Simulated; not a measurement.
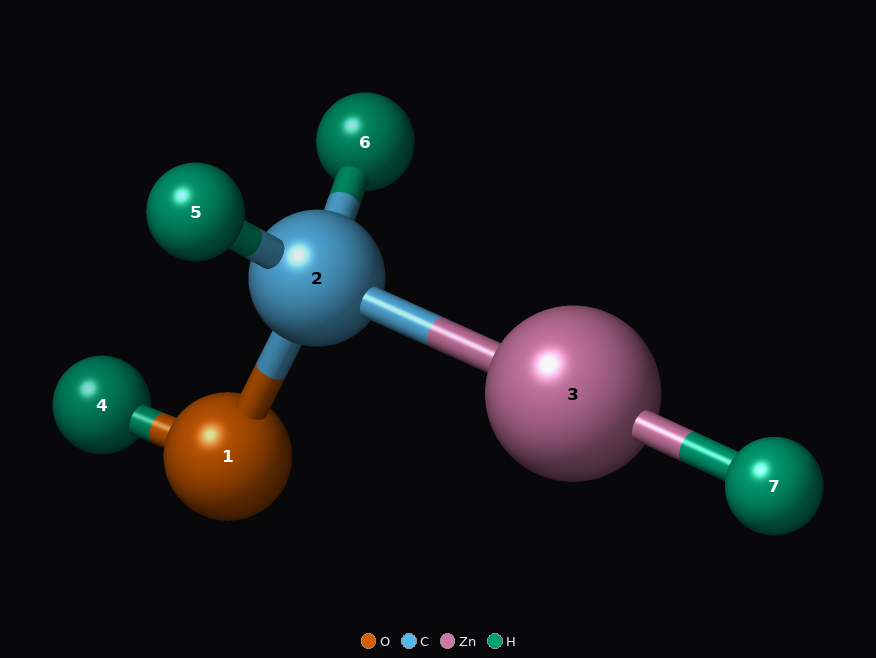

Computed geometry: PBE0-D4/def2-TZVP optimisation. No frequency run is at hand to confirm it as a minimum.

What are the angles C2–O1–H4, O1–C2–Zn3, O1–C2–H5, Zn3–C2–H5, H5–C2–H6, C2–Zn3–H7?

```json
{"angle": "C2–O1–H4", "degrees": "108.8"}
{"angle": "O1–C2–Zn3", "degrees": "106.8"}
{"angle": "O1–C2–H5", "degrees": "111.2"}
{"angle": "Zn3–C2–H5", "degrees": "110.5"}
{"angle": "H5–C2–H6", "degrees": "106.7"}
{"angle": "C2–Zn3–H7", "degrees": "179.5"}
```

Timing: the PBE0-D4/def2-TZVP relaxation behind this (7 atoms in its input) needed 25 s of wall time on 2 threads of Arm Neoverse V2. The host was shared, and the program was a development build.
